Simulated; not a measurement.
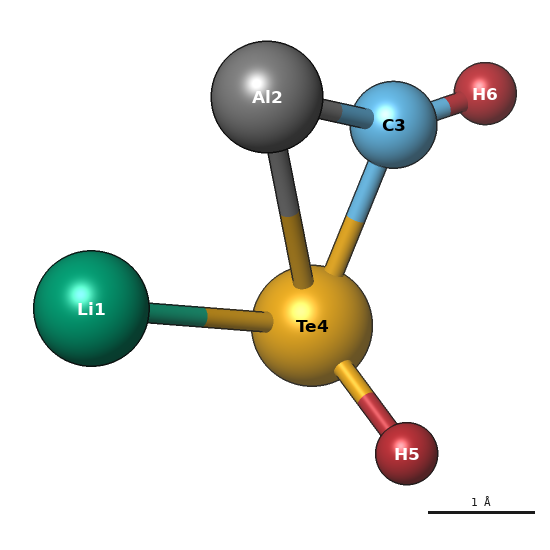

The atoms are numbered. Computed geometry: PBE-D4/def2-SVP optimisation. No frequency run is at hand to confirm it as a minimum.

**How are the neighbours of atom 3 arranged?**

C3 has 3 neighbours (Al2 at 1.86, Te4 at 2.14, H6 at 1.10 Å); the arrangement is trigonal planar.

**Which bond is the longest?**

Al2–Te4, 2.985 Å.

**What is the dihedral angle Al2–C3–Te4–Li1?**

5° in size, that is syn (eclipsed).

The run behind this (6 atoms in its input) took 64 s of wall time on 2 threads of Arm Neoverse N1. The host was shared, so the time is rough. The program was a development build.
